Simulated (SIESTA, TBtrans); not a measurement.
# 5 atomic layers of GaAs(001), As-terminated, between Ag(100) leads (relaxed at zero bias, lead layers held): electron transport, part 2 of 3

Which level of theory is enough for the transmission of 5 atomic layers of GaAs(001), As-terminated, between Ag(100) leads (relaxed at zero bias, lead layers held)? The current runs along the third cell vector; the first and last atoms are layers of the leads.

SIESTA 5.4.2 and TBtrans 5.4.2; PBE, numerical atomic orbitals (DZP), PseudoDojo norm-conserving files converted to PSML; other levels are named step by step (the session's first sound run).

So far. Step 2 (Relaxing the channel): The path lists 4 of the run's 5 geometries; the energy of the last one is missing from the table. From the first geometry to the last the energy changes by -0.136 eV. Step 3 (The electrode): SIESTA lists orbital radii in bohr. The longest on the lead's atoms, 6.90 bohr, is 3.65 Å, so two such orbitals overlap up to 7.30 Å; the nearest atoms of layers two apart are 10.58 Å apart. The projectors of the pseudopotentials let the Hamiltonian reach a little farther than the overlap.

### 4. The junction at zero bias, case PBE, DZP, periodic

This step: PBE, numerical atomic orbitals (DZP), PseudoDojo norm-conserving files converted to PSML; periodic run of the junction (SIESTA 5.4.2).

System of this step: 5 atomic layers of GaAs(001), As-terminated, between Ag(100) leads as built, then relaxed. The cell holds 31 atoms: 26 Ag, 3 As and 2 Ga. Its edges and angles: a = 4.150 Å, b = 4.150 Å, c = 34.060 Å, α = 90.0°, β = 90.0°, γ = 90.0°. Regions: left electrode layer, 8 atoms (8 Ag); scattering region, 15 atoms (10 Ag, 3 As and 2 Ga); right electrode layer, 8 atoms (8 Ag). The structure's axis is c.

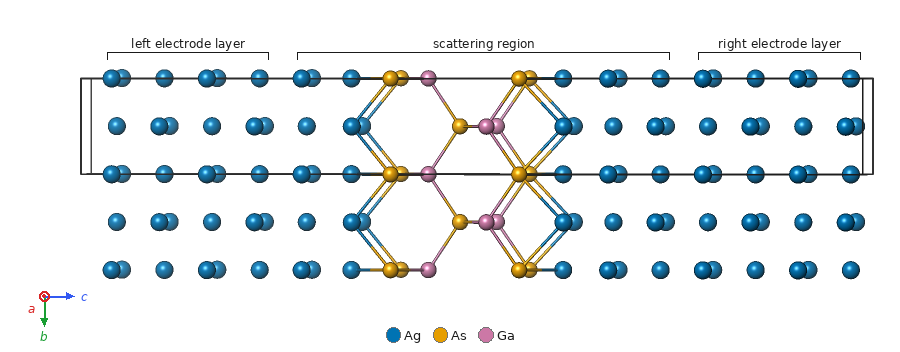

The cell of this step (silver blue, arsenic orange, gallium pink). 1×2×1 cells are drawn. Some periodic images of atoms are drawn too.

The junction runs as a periodic cell, and its Hamiltonian is saved for the transmission.

Input file DEV.fdf:

```
SystemLabel DEV
NumberOfAtoms 31
NumberOfSpecies 3
%block ChemicalSpeciesLabel
  1 47 Ag
  2 33 As
  3 31 Ga
%endblock ChemicalSpeciesLabel
LatticeConstant 1.0 Ang
%block LatticeVectors
  4.150000 0.000000 0.000000
  0.000000 4.150000 0.000000
  0.000000 0.000000 34.060170
%endblock LatticeVectors
AtomicCoordinatesFormat Ang
%block AtomicCoordinatesAndAtomicSpecies
  0.000000 0.000000 1.037500 1
  2.075000 2.075000 1.037500 1
  2.075000 0.000000 3.112500 1
  0.000000 2.075000 3.112500 1
  0.000000 0.000000 5.187500 1
  2.075000 2.075000 5.187500 1
  2.075000 0.000000 7.262500 1
  0.000000 2.075000 7.262500 1
  0.000000 0.000000 9.315765 1
  2.075000 2.075000 9.312442 1
  2.075000 -0.000000 11.260061 1
  0.000000 2.075000 11.499387 1
  -0.000000 0.000000 13.189437 2
  2.075000 -0.000000 14.616601 3
  2.075000 2.075000 15.990649 2
  0.000000 2.075000 17.366315 3
  0.000000 0.000000 18.793554 2
  2.075000 0.000000 20.484994 1
  -0.000000 2.075000 20.725331 1
  -0.000000 0.000000 22.672366 1
  2.075000 2.075000 22.675998 1
  2.075000 -0.000000 24.731772 1
  -0.000000 2.075000 24.738206 1
  0.000000 0.000000 26.797670 1
  2.075000 2.075000 26.797670 1
  2.075000 0.000000 28.872670 1
  0.000000 2.075000 28.872670 1
  0.000000 0.000000 30.947670 1
  2.075000 2.075000 30.947670 1
  2.075000 0.000000 33.022670 1
  0.000000 2.075000 33.022670 1
%endblock AtomicCoordinatesAndAtomicSpecies
XC.Functional GGA
XC.Authors PBE
PAO.BasisSize DZP
PAO.EnergyShift 0.01 Ry
PAO.SplitNorm 0.15
Mesh.Cutoff 300 Ry
ElectronicTemperature 300 K
Spin non-polarized
MaxSCFIterations 200
SCF.MustConverge true
SCF.DM.Tolerance 0.0001
SCF.H.Tolerance 0.001 eV
SCF.Mixer.Method Pulay
SCF.Mixer.Weight 0.05
SCF.Mixer.History 10
WriteMullikenPop 1
%block kgrid.MonkhorstPack
  6 0 0 0.0
  0 6 0 0.0
  0 0 2 0.0
%endblock kgrid.MonkhorstPack
%block TS.Elecs
  Left
  Right
%endblock TS.Elecs
%block TS.Elec.Left
  HS ELEC.TSHS
  DM-init bulk
  chemical-potential Left
  semi-inf-direction -A3
  electrode-position 1
  bulk true
  Eta 0.0001 eV
  Out-of-core true
  tbt.Out-of-core false
%endblock TS.Elec.Left
%block TS.Elec.Right
  HS ELEC.TSHS
  DM-init bulk
  chemical-potential Right
  semi-inf-direction +A3
  electrode-position end -1
  bulk true
  Eta 0.0001 eV
  Out-of-core true
  tbt.Out-of-core false
%endblock TS.Elec.Right
%block TS.ChemPots
  Left
  Right
%endblock TS.ChemPots
%block TS.ChemPot.Left
  mu V/2
  contour.eq
    begin
      C-Left
      T-Left
    end
%endblock TS.ChemPot.Left
%block TS.Contour.C-Left
  part circle
  from -110.0 eV + V/2 to -10 kT + V/2
  points 40
  method g-legendre
%endblock TS.Contour.C-Left
%block TS.Contour.T-Left
  part tail
  from prev to inf
  points 10
  method g-fermi
%endblock TS.Contour.T-Left
%block TS.ChemPot.Right
  mu -V/2
  contour.eq
    begin
      C-Right
      T-Right
    end
%endblock TS.ChemPot.Right
%block TS.Contour.C-Right
  part circle
  from -110.0 eV - V/2 to -10 kT - V/2
  points 40
  method g-legendre
%endblock TS.Contour.C-Right
%block TS.Contour.T-Right
  part tail
  from prev to inf
  points 10
  method g-fermi
%endblock TS.Contour.T-Right
TS.Elecs.Neglect.Principal true
TS.Contours.Eq.Pole 2.5 eV
%block TS.Contours.nEq
  neq
%endblock TS.Contours.nEq
%block TS.Contour.nEq.neq
  part line
  from -|V|/2 - 5 kT to |V|/2 + 5 kT
  delta 0.02 eV
  method mid-rule
%endblock TS.Contour.nEq.neq
Diag.ParallelOverK true
SaveElectrostaticPotential true
DM.UseSaveDM true
SolutionMethod diagon
TS.HS.Save true
```

Launch:

```bash
$ OMP_NUM_THREADS=1 mpirun -n 4 siesta DEV.fdf > periodic.scf0.out
```

What it wrote:

```text
[set-up: chosen lines alone; mixer, timer, moment and ruler lines and repeats of a warning are left out throughout]
                           *  WELCOME TO SIESTA  *
reinit: Reading from file DEV.fdf
reinit: System Label: DEV
Semicore shell(s) with  8 electrons included in the valence for Ag
Semicore shell(s) with 10 electrons included in the valence for As
Semicore shell(s) with 10 electrons included in the valence for Ga
# WARNING: This information might be incomplete!
siesta: System type = bulk
initatomlists: Number of atoms, orbitals, and projectors:     31   584   558
redata: Spin configuration                          = none
redata: Mesh Cutoff                                 =   300.0000 Ry
redata: Max. number of SCF Iter                     =      200
Total number of electrons:   565.000000
siesta: k-grid: Number of k-points = 46
Attempting to read DM from file... Failed...
InitMesh: MESH = 48 x 48 x 360 = 829440
InitMesh: Mesh cutoff (required, used) =   300.000   308.755 Ry
[...]
iscf     Eharris(eV)        E_KS(eV)     FreeEng(eV)     dDmax    Ef(eV) dHmax(eV)
   scf:    1  -121144.606520  -122030.951691  -122030.979186  1.309438 -0.726908119.436268
   scf:    2  -110280.532875  -118876.449278  -118876.499365  1.032014 -0.439750338.357186
   scf:    3  -121973.847290  -122363.394208  -122363.429300  0.488245 -1.198837 38.149171
   scf:    4  -122418.209934  -122399.553817  -122399.581446  0.149842 -1.390605 18.954386
   scf:    5  -122404.585009  -122406.731579  -122406.757121  0.067990 -1.474101 19.931711
   scf:    6  -122453.013441  -122432.864308  -122432.895940  0.191018 -1.744299  6.613292
   scf:    7  -122471.568650  -122459.903849  -122459.921866  0.440538 -2.345968  2.348890
   scf:    8  -122459.878485  -122460.192149  -122460.210420  0.044195 -2.410023  1.841066
   scf:    9  -122460.108836  -122460.268559  -122460.288416  0.025271 -2.410523  1.375183
   scf:   10  -122460.514103  -122460.447669  -122460.466970  0.014753 -2.417072  0.983783
   scf:   11  -122460.265097  -122460.398084  -122460.417353  0.009598 -2.431554  1.284410
   scf:   12  -122460.510027  -122460.478777  -122460.498307  0.020038 -2.444354  0.220897
   scf:   13  -122460.480221  -122460.480989  -122460.500411  0.003223 -2.451327  0.313449
   scf:   14  -122460.473426  -122460.479132  -122460.498715  0.013237 -2.478079  0.300117
   scf:   15  -122460.461342  -122460.479481  -122460.499525  0.009785 -2.466764  0.271544
   scf:   16  -122460.486257  -122460.485410  -122460.505235  0.003955 -2.475583  0.021836
   scf:   17  -122460.485461  -122460.485443  -122460.505282  0.000432 -2.475538  0.016802
   scf:   18  -122460.485505  -122460.485476  -122460.505330  0.000984 -2.476896  0.018938
   scf:   19  -122460.485508  -122460.485494  -122460.505360  0.000664 -2.477425  0.011692
   scf:   20  -122460.485498  -122460.485497  -122460.505374  0.000539 -2.477946  0.007360
   scf:   21  -122460.485495  -122460.485496  -122460.505381  0.000372 -2.478338  0.004664
   scf:   22  -122460.485490  -122460.485494  -122460.505384  0.000337 -2.478772  0.002895
   scf:   23  -122460.485489  -122460.485492  -122460.505385  0.000251 -2.479148  0.001089
   scf:   24  -122460.485490  -122460.485491  -122460.505385  0.000107 -2.479318  0.001479
   scf:   25  -122460.485493  -122460.485492  -122460.505385  0.000021 -2.479356  0.001579
   scf:   26  -122460.485497  -122460.485494  -122460.505385  0.000033 -2.479383  0.001365
   scf:   27  -122460.485499  -122460.485497  -122460.505385  0.000043 -2.479368  0.000346
SCF Convergence by DM+H criterion
max |DM_out - DM_in|         :     0.0000429423
max |H_out - H_in|      (eV) :     0.0003463292
SCF cycle converged after 27 iterations
[...]
siesta: E_KS(eV) =          -122460.4855
[...]
Max    0.174738    constrained
[...]
siesta: Final energy (eV):
siesta:  Band Struct. =  -17496.590840
siesta:       Kinetic =   47123.138646
siesta:       Hartree =   64103.958549
siesta:         Edftu =       0.000000
siesta:       Eso     =       0.000000
siesta:    Ext. field =       0.000000
siesta:         Exch. =  -18404.051914
siesta:         Corr. =   -1054.876164
siesta:     Bulk bias =       0.000000
siesta:   Exch.-corr. =  -19458.928078
siesta:  Ion-electron = -177073.892172
siesta:       Ion-ion =  -37154.762442
siesta:       Ekinion =       0.000000
siesta: D3 dispersion =       0.000000
siesta:         Total = -122460.485497
siesta:         Fermi =      -2.479368
siesta: Atomic forces (eV/Ang):
siesta:      1    0.000000   -0.000000    0.017125
siesta:      2    0.000000   -0.000000    0.007474
siesta:      3    0.000000    0.000000   -0.026026
siesta:      4   -0.000000   -0.000000   -0.015052
siesta:      5    0.000000   -0.000000    0.045297
siesta:      6   -0.000000    0.000000   -0.037880
siesta:      7    0.000000    0.000000   -0.071186
siesta:      8    0.000000    0.000000   -0.074926
siesta:      9   -0.000000   -0.000000    0.018934
siesta:     10   -0.000000   -0.000000   -0.066098
siesta:     11    0.000000    0.000000    0.059751
siesta:     12    0.000000    0.000000    0.056399
siesta:     13   -0.000000    0.000000   -0.162843
siesta:     14   -0.000000    0.000000   -0.135631
siesta:     15    0.000000    0.000000    0.008149
siesta:     16    0.000000    0.000000    0.133250
siesta:     17   -0.000000    0.000000    0.174738
siesta:     18    0.000000   -0.000000   -0.052404
siesta:     19   -0.000000   -0.000000   -0.054778
siesta:     20   -0.000000    0.000000   -0.010951
siesta:     21    0.000000    0.000000    0.076011
siesta:     22   -0.000000   -0.000000    0.035330
siesta:     23   -0.000000    0.000000   -0.002586
siesta:     24   -0.000000   -0.000000   -0.014813
siesta:     25   -0.000000   -0.000000    0.068352
siesta:     26    0.000000    0.000000    0.020616
siesta:     27   -0.000000    0.000000    0.031111
siesta:     28    0.000000   -0.000000   -0.013040
siesta:     29    0.000000    0.000000   -0.003517
siesta:     30    0.000000    0.000000    0.002214
siesta:     31   -0.000000   -0.000000    0.002021
siesta: ----------------------------------------
siesta:    Tot    0.000000    0.000000    0.015041
[...]
WARNING: BASIS_ENTHALPY and BASIS_HARRIS_ENTHALPY files are deprecated. They will be removed in future releases.
[...]
Mulliken Atomic Populations:
Atom #   charge [q] valence [e]  Species
     1    -0.001315   19.001315  Ag
     2     0.000970   18.999030  Ag
     3    -0.000941   19.000941  Ag
     4    -0.000491   19.000491  Ag
     5     0.001241   18.998759  Ag
     6     0.002606   18.997394  Ag
     7     0.000844   18.999156  Ag
     8    -0.011402   19.011402  Ag
     9     0.003422   18.996578  Ag
    10    -0.009534   19.009534  Ag
    11    -0.011143   19.011143  Ag
    12     0.122156   18.877844  Ag
    13     0.136484   14.863516  As
    14    -0.538512   13.538512  Ga
    15     0.608823   14.391177  As
    16    -0.537855   13.537855  Ga
    17     0.137178   14.862822  As
    18     0.121789   18.878211  Ag
    19    -0.012362   19.012362  Ag
    20     0.005181   18.994819  Ag
    21    -0.008246   19.008246  Ag
    22    -0.011950   19.011950  Ag
    23     0.000544   18.999456  Ag
    24    -0.000008   19.000008  Ag
    25     0.001353   18.998647  Ag
    26    -0.000017   19.000017  Ag
    27    -0.000058   19.000058  Ag
    28    -0.001280   19.001280  Ag
    29     0.001009   18.998991  Ag
    30     0.000762   18.999238  Ag
    31     0.000754   18.999246  Ag
--------------------
 Total     0.000000
[...]
Job completed
Job completed
```

It took 4.6 min on 4 MPI ranks of Arm Neoverse V2, shared host; peak memory 1.4 GiB.

This step gave:

| Item | Value |
| --- | --- |
| free energy | -122460.5054 eV |
| Fermi energy | -2.479 eV |
| orbitals | 584 |
| lead step | 0.006162 eV |

This run is periodic; the leads' self-energies come in only at the next step. Counted from each run's Fermi level, the end layer's on-site energies lie 0.0062 eV from those of the bulk electrode, a small step on average.

### 5. Transmission at zero bias, case PBE, DZP, periodic

This step: PBE, numerical atomic orbitals (DZP), PseudoDojo norm-conserving files converted to PSML; Hamiltonian of the periodic cell between leads' self-energies (TBtrans 5.4.2).

T(E) comes from the Green function of the saved Hamiltonian with both leads attached, energy by energy.

Input file TBT.fdf:

```
TS.Voltage 0 eV
TBT.HS DEV.TSHS
%block TBT.k
  12 0 0 0.0
  0 12 0 0.0
  0 0 1 0.0
%endblock TBT.k
%block TBT.Contour.line
  from -1.02 eV to 1.02 eV
  delta 0.04 eV
  method mid-rule
%endblock TBT.Contour.line
TBT.T.Bulk true
TBT.DOS.Gf true
TBT.T.Eig 0
TBT.Elecs.Eta 0.0001 eV
%include DEV.fdf
```

Launch:

```bash
$ OMP_NUM_THREADS=1 mpirun -n 4 tbtrans TBT.fdf > periodic.tbt0.out
```

What it wrote:

```text
[set-up: chosen lines alone; mixer, timer, moment and ruler lines and repeats of a warning are left out throughout]
                           *  WELCOME TO TBtrans  *
reinit: Reading from file TBT.fdf
reinit: System Label: DEV
tbt: Number of transport k-points = 74
tbt: Electronic temperature (reference)             =  300.0000 K
tbt: No applied bias
tbt:           >> Electrodes <<
tbt: >> Left
tbt:   Chemical shift                               =    0.000000 eV
tbt:   Electronic temperature                       =  300.000000 K
tbt:   Electrode self-energy imaginary Eta          =  0.1000E-03 eV
tbt: >> Right
tbt:   Chemical shift                               =    0.000000 eV
tbt:   Electronic temperature                       =  300.000000 K
tbt:   Electrode self-energy imaginary Eta          =  0.1000E-03 eV
ts:              >> TBtrans contour <<
 Left principal cell is perfect!
 Right principal cell is perfect!
Region (15): [A]-device
  [ 9 -- 23 ]
  [ 1 -- 8 ]
  [ 9 -- 14 ]
  [ 24 -- 31 ]
  [ 17 -- 23 ]
Region (3): [TRI] device region
tbt: [memory] sum of electrode and sparse: 12.060 MB
tbt: Estimated file size of DEV.TBT.nc: 8.460 MB
[...]
Currents (ensure entire Fermi function window):
Left -> Right, V [V] / I [A]:  0.00000     V /  0.00000     A
Left -> Right, V [V] / P [W]:  0.00000     V /  0.00000     W
```

Run time: 5.7 min. Hardware: 4 MPI ranks; peak memory 0.22 GiB.

This step gave:

| Item | Value |
| --- | --- |
| transmission at the Fermi level | 0.3298 |
| open channels of the lead | 1.840 |
| conductance | 0.3300 G₀ |
| conductance per area | 1.48e14 S/m² |

One spin. The transmission by energy, zero at the Fermi level:

```
energy (eV)  transmission
     -1.000         0.332
     -0.920         0.354
     -0.800         0.399
     -0.720         0.401
     -0.600         0.363
     -0.520         0.351
     -0.400         0.337
     -0.320         0.359
     -0.200         0.386
     -0.120         0.347
      0.000         0.330
      0.040         0.339
      0.120         0.332
      0.200         0.313
      0.240         0.347
      0.320         0.354
      0.400         0.363
      0.480         0.365
      0.600         0.375
      0.720         0.388
      0.800         0.399
      0.880         0.412
      1.000         0.441
```

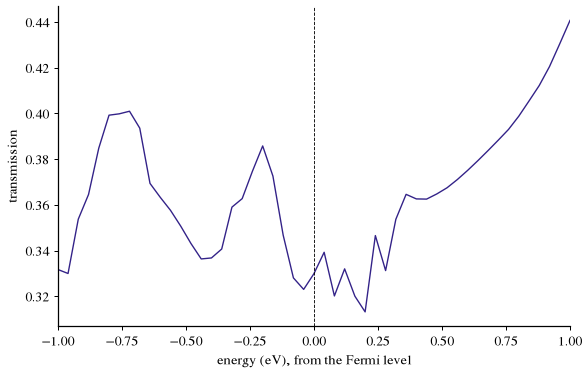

Transmission, plotted against energy.

At the mean Fermi level; k in fractions of b1, b2. Transmission by k, the first 40 of 74 rows:

```
      k1       k2    weight         t
 -0.4167        0   0.01389     1.074
 -0.3333        0   0.01389     1.015
   -0.25        0   0.01389     0.948
 -0.1667        0   0.01389     0.222
-0.08333        0   0.01389    0.6909
       0        0  0.006944    0.9996
     0.5        0  0.006944      1.09
 -0.4167  0.08333   0.01389    0.5645
 -0.3333  0.08333   0.01389    0.5136
   -0.25  0.08333   0.01389    0.3833
 -0.1667  0.08333   0.01389    0.2304
-0.08333  0.08333   0.01389    0.7885
       0  0.08333   0.01389    0.7124
 0.08333  0.08333   0.01389    0.7885
  0.1667  0.08333   0.01389    0.2304
    0.25  0.08333   0.01389    0.3833
  0.3333  0.08333   0.01389    0.5136
  0.4167  0.08333   0.01389    0.5645
     0.5  0.08333   0.01389    0.5852
 -0.4167   0.1667   0.01389    0.3445
 -0.3333   0.1667   0.01389    0.2721
   -0.25   0.1667   0.01389    0.1816
 -0.1667   0.1667   0.01389   0.03339
-0.08333   0.1667   0.01389    0.2196
       0   0.1667   0.01389    0.2249
 0.08333   0.1667   0.01389    0.2196
  0.1667   0.1667   0.01389   0.03339
    0.25   0.1667   0.01389    0.1816
  0.3333   0.1667   0.01389    0.2721
  0.4167   0.1667   0.01389    0.3445
     0.5   0.1667   0.01389     0.411
 -0.4167     0.25   0.01389  0.009252
 -0.3333     0.25   0.01389   0.01723
   -0.25     0.25   0.01389  0.004195
 -0.1667     0.25   0.01389    0.1788
-0.08333     0.25   0.01389    0.3808
       0     0.25   0.01389    0.9365
 0.08333     0.25   0.01389    0.3808
  0.1667     0.25   0.01389    0.1788
    0.25     0.25   0.01389  0.004195
```

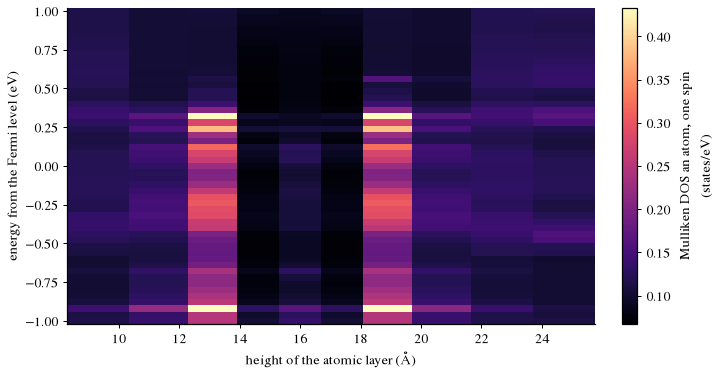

Mulliken DOS an atom, one spin over height of the atomic layer and energy from the Fermi level.

One spin. Table of open channels of the lead by energy, zero at the Fermi level:

```
energy (eV)  open channels of the lead
     -1.000                       1.53
     -0.920                       1.56
     -0.800                       1.67
     -0.720                       1.67
     -0.600                       1.67
     -0.520                       1.70
     -0.400                       1.76
     -0.320                       1.81
     -0.200                       1.84
     -0.120                       1.84
      0.000                       1.84
      0.120                       1.78
      0.200                       1.81
      0.320                       1.92
      0.400                       1.98
      0.480                       1.87
      0.600                       1.92
      0.720                       1.92
      0.800                       1.98
      0.880                       1.98
      1.000                       1.92
```

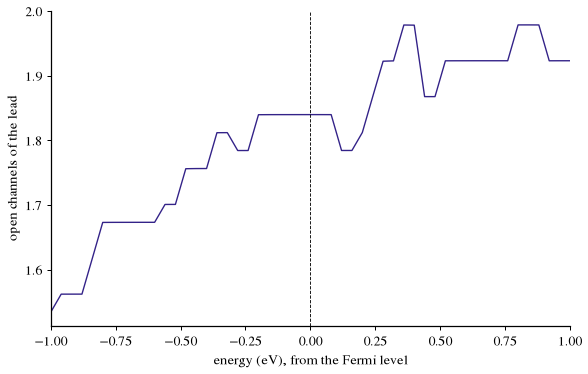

Open channels of the lead against energy.

The density of states, device has structure finer than the step of the table below, so its rows give means over 0.2 eV, whole bins alone (the curve runs from -1 to 1 eV). Peaks (eV: height): -0.92: 2.98, -0.32: 2.25, 0.12: 2.24, 0.24: 2.42, 0.32: 2.73.

One spin; device region. The density of states, device by energy, zero at the Fermi level; means over each step:

```
energy (eV)  density of states, device (states/eV)
       -0.8                                   1.92
       -0.6                                   1.75
       -0.4                                   2.09
       -0.2                                   2.12
        0.0                                   2.02
        0.2                                   2.13
        0.4                                   1.89
        0.6                                   1.61
        0.8                                   1.57
```

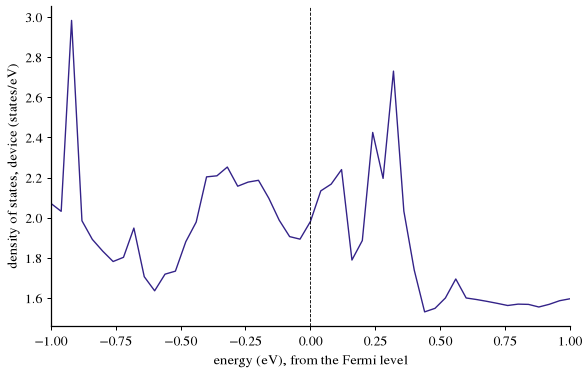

Density of states, device against energy.

The conductance is 0.330 G0. By hand: With G0 = 2e²/h = 77.48 µS, G = 0.330 × 77.48 µS = 25.6 µS, a resistance of 39.1 kΩ a cell. Per area that is a resistance of 0.00673 Ω µm², or 5.53 fΩ m² once the contact resistance of the lead's 1.838 channels (thermal mean) is taken off.

(Continued in part 3 of 3.)

[Logs are printed without paths, hosts, clocks, repeated set-up lines and the standing remarks that a program may print on its own settings, such as how far it seeks lower states.]

[Hosts, paths, dates, database ids (printed as entryN), source tags and the programs' standing remarks are cut or masked in the printed files.]

[The hand estimate by Mott's formula is printed only where it lies within 25 % of the full integral.]
